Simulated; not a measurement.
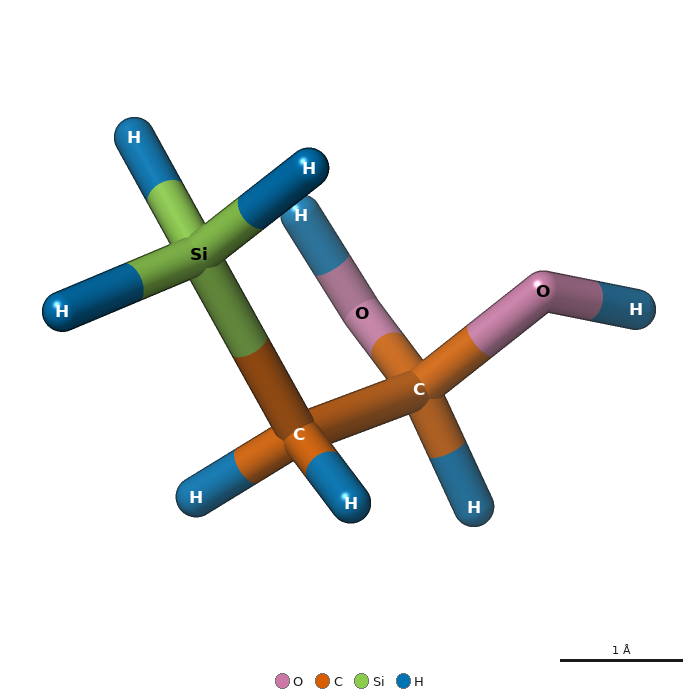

The structure as it stands in the input.

Input:

```yaml
crystal:
  periodic: [false, false, false]
  atoms:
    - {symbol: O, position_ang: [0.168000, 0.642200, 1.811400]}
    - {symbol: C, position_ang: [0.888700, 0.167000, 0.740700]}
    - {symbol: O, position_ang: [0.997600, -1.216200, 0.914400]}
    - {symbol: C, position_ang: [0.405300, 0.520700, -0.637000]}
    - {symbol: Si, position_ang: [-1.279500, -0.277500, -1.157300]}
    - {symbol: H, position_ang: [-0.778100, 0.346200, 1.696100]}
    - {symbol: H, position_ang: [1.915200, 0.622600, 0.825300]}
    - {symbol: H, position_ang: [1.674100, -1.298200, 1.677000]}
    - {symbol: H, position_ang: [0.210900, 1.614400, -0.656600]}
    - {symbol: H, position_ang: [1.072800, 0.222400, -1.366500]}
    - {symbol: H, position_ang: [-1.769100, 0.342800, -2.385000]}
    - {symbol: H, position_ang: [-2.286100, -0.015400, -0.072900]}
    - {symbol: H, position_ang: [-1.199300, -1.705800, -1.374700]}
basis:
  gaussian: {orbitals: def2-SVP}
hamiltonian: {xc: pbe, dispersion: d4}
relax: {f_tol: 0.03, max_steps: 200}
```

What the program printed (its end):

```
mean field -14157.27003519 eV, -520.2700776511 hartree, gradient 1.8e-5 eV, S^2 0.000000; 1 other end points of the search recorded, 0 dependent functions left out
the calculation of the forces begins
reference -14157.27007074 eV, -520.2700789573 hartree; 25, 25 occupied and 89, 89 virtual orbitals, 1262 factors
Total energy: -14157.52826554 eV, -520.2795674412 hartree
Atom 0 at     0.173628     0.774394     1.763634 Å, force    -0.004643    -0.006227    -0.002304 eV/Å
Atom 1 at     0.937349     0.205235     0.728432 Å, force     0.000292     0.008590    -0.000187 eV/Å
Atom 2 at     0.952492    -1.209119     0.796332 Å, force    -0.006353    -0.002528    -0.019285 eV/Å
Atom 3 at     0.412427     0.561151    -0.664657 Å, force    -0.002749    -0.000570    -0.008226 eV/Å
Atom 4 at    -1.220677    -0.332222    -1.078550 Å, force     0.012891     0.000661     0.004159 eV/Å
Atom 5 at    -0.754537     0.499780     1.610005 Å, force     0.006059     0.002802     0.001375 eV/Å
Atom 6 at     1.960821     0.624636     0.883628 Å, force    -0.000203    -0.002981     0.001436 eV/Å
Atom 7 at     1.211170    -1.440817     1.708656 Å, force     0.004122     0.000881     0.017792 eV/Å
Atom 8 at     0.269149     1.658552    -0.729015 Å, force     0.002949    -0.000693    -0.000118 eV/Å
Atom 9 at     1.158178     0.280447    -1.437982 Å, force     0.002730     0.003621     0.001726 eV/Å
Atom 10 at    -1.919607     0.396454    -2.194925 Å, force    -0.004294     0.009549    -0.005791 eV/Å
Atom 11 at    -2.138270    -0.293478     0.120953 Å, force    -0.010625    -0.006243     0.004960 eV/Å
Atom 12 at    -1.021621    -1.759812    -1.491609 Å, force    -0.000176    -0.006862     0.004462 eV/Å
Dipole moment:     0.102682     0.005166     0.051676 e Å
```

Timing: a run of the calculation behind this (13 atoms in its input) took 14 s on 4 threads of Arm Neoverse V1. Launch command: `dft run in.yaml --threads 4 --pin off --events-out ev --progress --plain --max-ram 10444MiB`. The host was shared, and the program was a development build.
